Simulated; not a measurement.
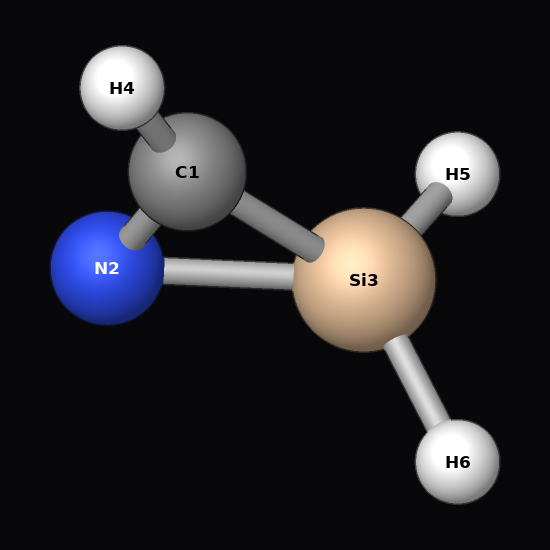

The questions are on Mulliken charges. Computed geometry: PBE0-D4/def2-TZVP optimisation. No frequency run is at hand to confirm it as a minimum. Method: RKS PBE0-D4/def2-TZVP.

Give the Mulliken charges atom by atom.

```tsv
atom	value (e)
C1	−0.08
N2	−0.27
Si3	0.20
H4	0.15
H5	0.00
H6	0.00
```

Mulliken values depend strongly on the basis set and can even reverse the polarity of a bond.

Time and hardware: the PBE0-D4/def2-TZVP relaxation behind this (6 atoms in its input) took 12 s (wall time) on 2 threads of Arm Neoverse V2. The host was shared with other jobs. The program was a development build.
